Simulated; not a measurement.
# CH8GeOSi: vertical spin-state energies

Aim: vertical spin-state energies, for CH8GeOSi, run from a script.

All numbers are computed with an electronic-structure code, driven from Python. Level of theory: B3LYP+D3(BJ)/def2-SVP.

**1. Starting point**

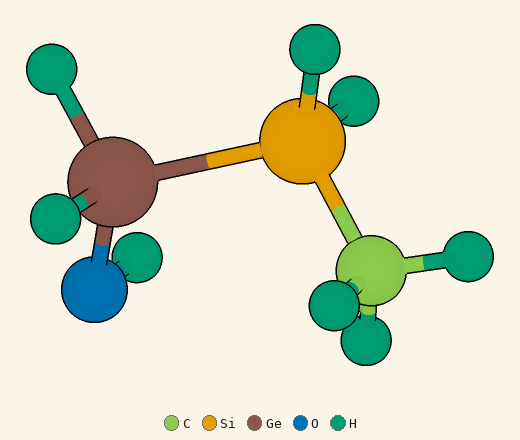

The starting structure, viewed from a chosen angle; carbon green, silicon amber, germanium brown, oxygen blue, hydrogen teal.

No structure file is read: the coordinates are typed or built in the script.

**2. The code**

Input file spin_ch8geosi.py:

```python
# -*- coding: utf-8 -*-
"""Vertical spin-state energies of CH8GeOSi."""

import dft as az
from ase import Atoms

atoms = Atoms(["C", "Si", "Ge", "O", "H", "H", "H", "H", "H", "H", "H", "H"], positions=[
    (-0.8645, 1.548, 0.1202),
    (-0.1846, 0.12, 0.9933),
    (1.1169, -1.0651, -0.4904),
    (0.2393, -1.586, -1.8764),
    (-0.0936, 2.2372, -0.2809),
    (-1.5538, 2.1814, 0.8085),
    (-1.497, 1.2428, -0.7441),
    (-1.2253, -0.7258, 1.4767),
    (0.6363, 0.6037, 2.17),
    (2.3049, -0.1566, -0.95),
    (1.7274, -2.306, 0.2659),
    (-0.529, -2.1488, -1.4587),
])
geometry = az.Crystal.molecule_from_ase(atoms)

job = (
    geometry.calculation()
    .basis(gaussian="def2-SVP")  # atom-centred Gaussian functions
    .functional("b3lyp", dispersion="d3bj")
)
found = {}
for unpaired in [0, 2]:
    summary = job.spin("collinear", total=unpaired).run(threads=1, backend="cpu").report
    s = unpaired / 2
    found[unpaired] = summary["free_energy_ev"]
    print(f"2S+1 = {unpaired + 1}: E = {found[unpaired]:.5f} eV, <S^2> = {abs(summary['mean_field']['state']['spin_squared']):.3f} (pure state {s * (s + 1):.2f})")
lowest = min(found, key=found.get)
for unpaired, e in found.items():
    print(f"multiplicity {unpaired + 1}: {(e - found[lowest]):.3f} eV above the lowest")
```

**3. The calls as engine input**

The engine receives this input (first run):

```yaml
crystal:
  periodic: [false, false, false]
  atoms:
    - { symbol: C, position_ang: [-0.8645, 1.548, 0.1202] }
    - { symbol: Si, position_ang: [-0.1846, 0.12, 0.9933] }
    - { symbol: Ge, position_ang: [1.1169, -1.0651, -0.4904] }
    - { symbol: O, position_ang: [0.2393, -1.586, -1.8764] }
    - { symbol: H, position_ang: [-0.0936, 2.2372, -0.2809] }
    - { symbol: H, position_ang: [-1.5538, 2.1814, 0.8085] }
    - { symbol: H, position_ang: [-1.497, 1.2428, -0.7441] }
    - { symbol: H, position_ang: [-1.2253, -0.7258, 1.4767] }
    - { symbol: H, position_ang: [0.6363, 0.6037, 2.17] }
    - { symbol: H, position_ang: [2.3049, -0.1566, -0.95] }
    - { symbol: H, position_ang: [1.7274, -2.306, 0.2659] }
    - { symbol: H, position_ang: [-0.529, -2.1488, -1.4587] }
basis:
  gaussian:
    orbitals: def2-SVP
hamiltonian:
  xc: b3lyp
  dispersion: d3bj
magnetization:
  spin_polarized: true
  initial_magnetization: 0.0
```

**4. Running it**

Launch:

```
$ python spin_ch8geosi.py
```

The program printed:

```text
2S+1 = 1: E = -67600.76870 eV, <S^2> = 0.000 (pure state 0.00)
2S+1 = 3: E = -67595.46152 eV, <S^2> = 2.005 (pure state 2.00)
multiplicity 1: 0.000 eV above the lowest
multiplicity 3: 5.307 eV above the lowest
```

Wall time 23 s (1 thread of Arm Neoverse V1, shared host); peak memory 0.46 GiB.

**5. What changed from run to run**

The engine's inputs for the other runs:

Run 2, against run 1:

```diff
@@ -24 +24 @@
-  initial_magnetization: 0.0
+  initial_magnetization: 2.0
```

**6. Run by run**

From the records of these 2 runs:

```tsv
run	2S+1	energy from run 1 (eV)	<S²>	SCF cycles	CPU time (s)
1	1	0.0000	0.00	17	8.8
2	3	5.3072	2.01	34	13
```

**7. Outcome**

| quantity | value |
| --- | --- |
| runs compared | 2 |
| lowest | run 1 (2S+1 = 1) |
| next above it by | 5.307 eV |

What this shows: In order: multiplicity 1 (+0.00 eV) and multiplicity 3 (+5.31 eV), all at the one geometry. The geometry is a force-field or estimated start, not a minimum of this method, and the basis set is short of its limit. All parts are taken at fixed geometry, without zero-point energy. b3lyp holds the VWN-RPA fit, as in Gaussian; the form of ORCA and Turbomole is b3lyp5.
